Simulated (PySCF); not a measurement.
**H2: a changed input and its effect**

System: H2.
Method of run A: RKS PBE-D4/def2-TZVPP, density fitting (PySCF 2.14.0).

The geometry comes from this level: PBE0-D4/def2-TZVP. Text and figures count atoms from 1; the logs count them from 0 in places.

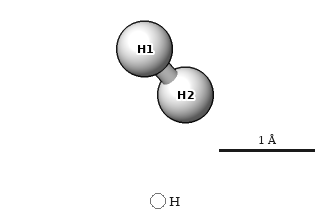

The structure (ball-and-stick view, seen at an oblique angle; atoms are numbered from 1 in the order of the input). Bond lengths as drawn: H–H 0.75 Å.

**Input, run A**
```python
import json, numpy as np
from pyscf import gto, scf, dft, mp, cc
EV, BOHR = 27.211386245988, 0.529177210903
mol = gto.M(atom="""
H 1.062606 -0.595654 -2.308141
H 1.329369 -0.647894 -1.613631
""", basis="def2-tzvpp", charge=0, spin=0, max_memory=7225, verbose=0)
def mean_field(mol, dm=None):
    mf = dft.RKS(mol, xc="pbe").density_fit()
    mf.conv_tol = 1e-9; mf.grids.level = 4
    mf.kernel(dm0=dm)
    if not mf.converged: mf = mf.newton().run(mf.mo_coeff, mf.mo_occ)
    assert mf.converged
    return mf
def d4(mol):
    from pyscf.dispersion.dftd4 import DFTD4Dispersion
    real = gto.M(atom=[(mol.atom_pure_symbol(i), mol.atom_coord(i)) for i in range(2)], unit='B', charge=mol.charge, spin=None, basis='def2-svp', verbose=0)
    r = DFTD4Dispersion(real, xc="pbe", atm=True).get_dispersion(grad=True); return r["energy"], r["gradient"]
def energy_and_gradient(mol, dm=None):
    mf = mean_field(mol, dm); e, g = d4(mol)
    return mf, (mf.e_tot + e) * EV, (mf.nuc_grad_method().kernel()[:2] + g) * EV / BOHR
out = {}
mf = mean_field(mol); e = d4(mol)[0]
out.update(energy=(mf.e_tot + e) * EV, converged=True, dispersion=e * EV)
out['s2'] = mf.spin_square()[0]; out['nelec'] = mol.nelec
print(f"Total energy {out['energy']:.6f} eV, <S^2> {out['s2']:.4f}")
json.dump(out, open("out.json", "w"), default=float)
```

Launched with:
```bash
OMP_NUM_THREADS=4 python run.py
```

Hardware: 4 threads of Arm Neoverse V1, 23 GiB of memory available, shared host.

**Output (run A)**
```
Total energy -31.737560 eV, <S^2> 0.0000
```

For run B the input was changed thus:
```diff
-    mf = dft.RKS(mol, xc="pbe").density_fit()
+    mf = dft.RKS(mol, xc="blyp").density_fit()
-    r = DFTD4Dispersion(real, xc="pbe", atm=True).get_dispersion(grad=True); return r["energy"], r["gradient"]
+    r = DFTD4Dispersion(real, xc="blyp", atm=True).get_dispersion(grad=True); return r["energy"], r["gradient"]
```

Predict how the results change.

The total energies belong to different models, so their difference says nothing on which is more stable or more accurate. The functional changes from PBE to BLYP.

**Output (run B)**
```
Total energy -31.834911 eV, <S^2> 0.0000
```

**The two runs side by side**

```csv
quantity,run A,run B
outcome,converged,converged
total energy (hartree),−1.166334,−1.169911
basis functions,28,28
wall time (shared host),0.8 s,0.8 s
```
